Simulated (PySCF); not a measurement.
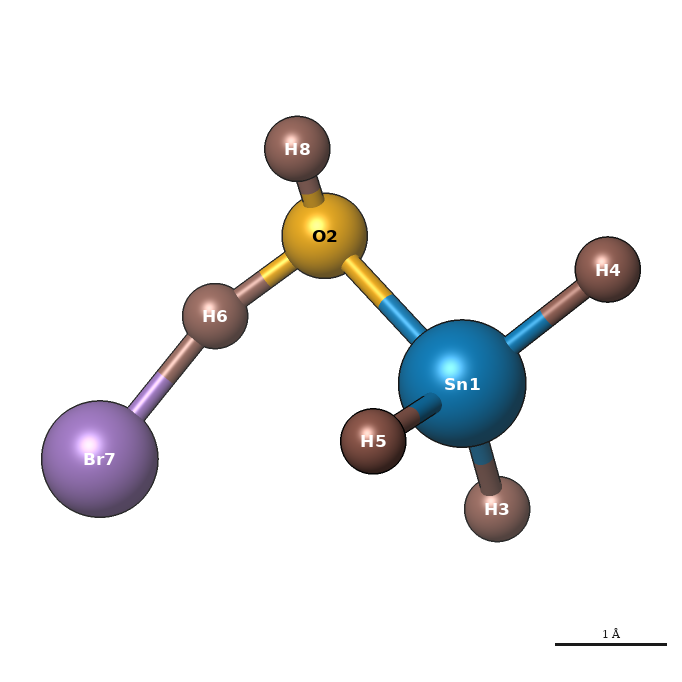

Orthographic view with a scale bar. The geometry was computed by a saddle-point search with PBE0-D4/def2-TZVP.

Give an XYZ file in the frame of the picture: x to the right, y up, z towards the viewer, origin at the mean of the atomic positions.

```xyz
8
BrH5OSn
Sn   0.93  -0.34   0.39
O   -0.32   0.99  -0.55
H    1.24  -1.48  -0.81
H    2.24   0.69   0.74
H    0.12  -0.87   1.79
H   -1.31   0.27  -0.73
Br  -2.35  -1.03  -0.77
H   -0.56   1.77  -0.05
```

Timing: the calculation behind this (8 atoms in its input) needed 3.7 min on 4 threads of Intel Xeon at 2.5 GHz. The host was shared with other jobs, which can slow a run.
